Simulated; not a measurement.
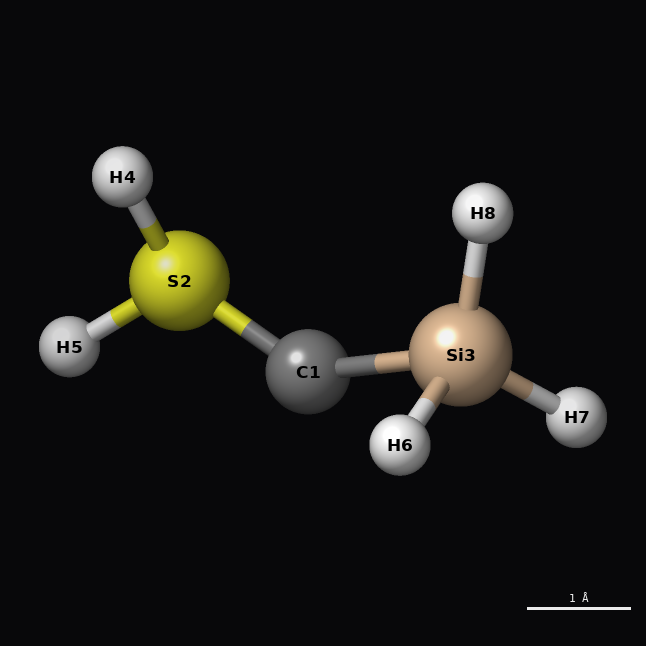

Numbered structure. The species has charge +1 and is a spin singlet. The computed structure is the end point of a PBE0-D4/def2-TZVP optimisation. No frequency run is at hand to confirm it as a minimum.

What are the angles S2–C1–Si3, C1–S2–H4, C1–S2–H5, H4–S2–H5, C1–Si3–H6, C1–Si3–H7, C1–Si3–H8, H6–Si3–H7, H6–Si3–H8, H7–Si3–H8?

```
    angle  degrees
S2–C1–Si3    135.1
 C1–S2–H4    129.1
 C1–S2–H5    116.2
 H4–S2–H5    103.4
C1–Si3–H6     92.7
C1–Si3–H7    106.8
C1–Si3–H8    113.0
H6–Si3–H7    113.5
H6–Si3–H8    112.9
H7–Si3–H8    115.6
```

Cost: the PBE0-D4/def2-TZVP run behind this (8 atoms in its input) took 48 s on 2 threads of Arm Neoverse V2. The host was shared, so the time is rough. The program was a development build.
